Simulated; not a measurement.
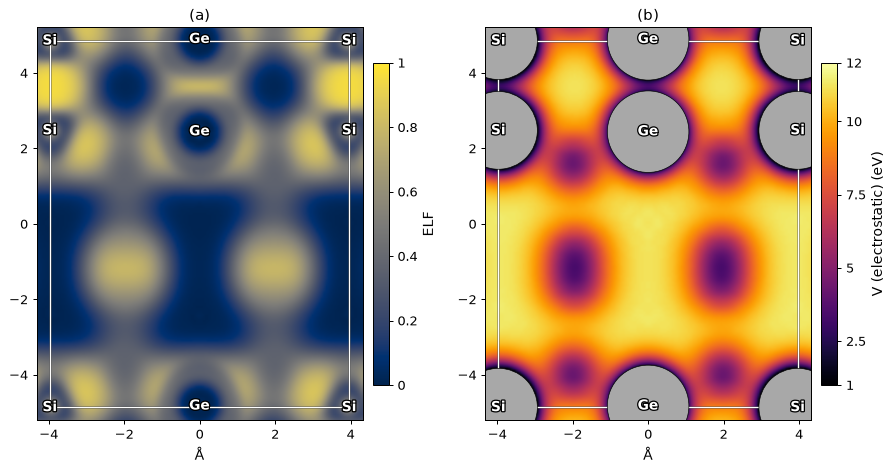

*SiGe3. (a) electron localisation function; (b) electrostatic potential energy of an electron on the (100) plane of the conventional cell. Grey discs cover the atomic cores in the potential map.*

Space group R-3m; a generated structure, not necessarily the stable one.

These are results of DFT r2SCAN, scalar-relativistic, plane waves, PAW, not measurements.

```
CELL_PARAMETERS angstrom
5.60891 0.00000 -5.60891
0.00000 5.60891 5.60891
5.60891 -5.60891 5.60891
ATOMIC_POSITIONS crystal
Si 0.00000 0.00000 0.62239
Si 0.33333 0.66667 0.28906
Si 0.66667 0.33333 0.95572
Ge 0.32964 0.16482 0.29260
Ge 0.99631 0.49815 0.62593
Ge 0.66297 0.83149 0.95927
Ge 0.50185 0.00369 0.62593
Ge 0.16851 0.33703 0.95927
Ge 0.83518 0.67036 0.29260
Ge 0.83518 0.16482 0.29260
Ge 0.50185 0.49815 0.62593
Ge 0.16851 0.83149 0.95927
Ge 0.16482 0.32964 0.70740
Ge 0.83149 0.66297 0.04073
Ge 0.49815 0.99631 0.37407
Ge 0.83149 0.16851 0.04073
Ge 0.49815 0.50185 0.37407
Ge 0.16482 0.83518 0.70740
Si 0.00000 0.00000 0.37761
Si 0.33333 0.66667 0.04428
Si 0.66667 0.33333 0.71094
Ge 0.33703 0.16851 0.04073
Ge 0.00369 0.50185 0.37407
Ge 0.67036 0.83518 0.70740
```

### What does the map show?

The section cuts through Si and Ge sites. Si–Si (2.38 Å): the ELF peaks at about 0.95 between the atoms: a shared electron pair. Ge–Ge (2.45 Å): the ELF peaks at about 0.80 between the atoms (localised, covalent bonding). Outside the cores the potential energy rises away from the atoms and is highest about 2.4 Å from the nearest atoms; its zero is arbitrary.

### Does the calculation give a band gap?

It is gapped, with a Kohn–Sham gap of 0.55 eV on the k-point mesh, an upper bound to the gap of this method.

Timing: the r2SCAN cell relaxation behind this (8 atoms in its input) took 45 s on 4 threads of Intel Xeon Platinum 8488C (Sapphire Rapids), with a peak memory of 1.2 GiB. Command: `dft run input.yaml --threads 4 --pin off --max-ram 12288MiB --backend cpu --events-out ev --progress --plain --runs-dir out`. The host was shared with other jobs. The program was a development build.
